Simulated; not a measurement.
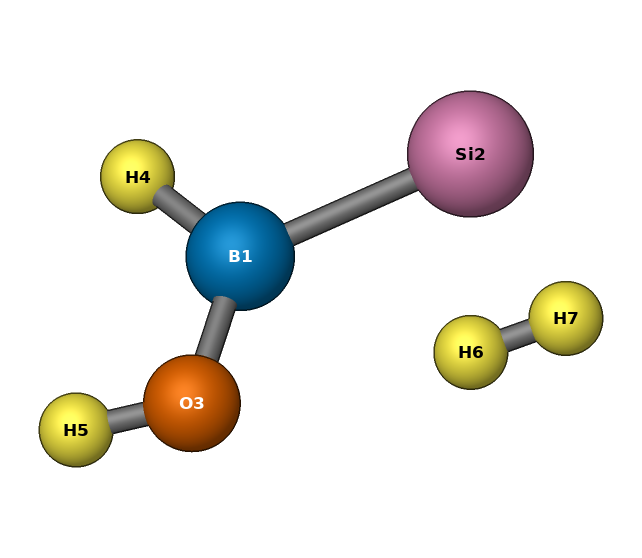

The questions are on Mulliken charges. The species is neutral and a spin doublet. The geometry was computed by an optimisation with PBE0-D4/def2-TZVP. No frequency run is at hand to confirm it as a minimum. Properties computed with UKS PBE0-D4/def2-TZVP.

List the Mulliken charges.

```csv
atom,value (e)
B1,0.06
Si2,−0.21
O3,−0.39
H4,−0.02
H5,0.33
H6,0.13
H7,0.10
```

Mulliken values depend strongly on the basis set and can even reverse the polarity of a bond.

Cost: the PBE0-D4/def2-TZVP run behind this (7 atoms in its input) took 23 s of wall time on 2 threads of Arm Neoverse V1. The host was shared, and the program was a development build.
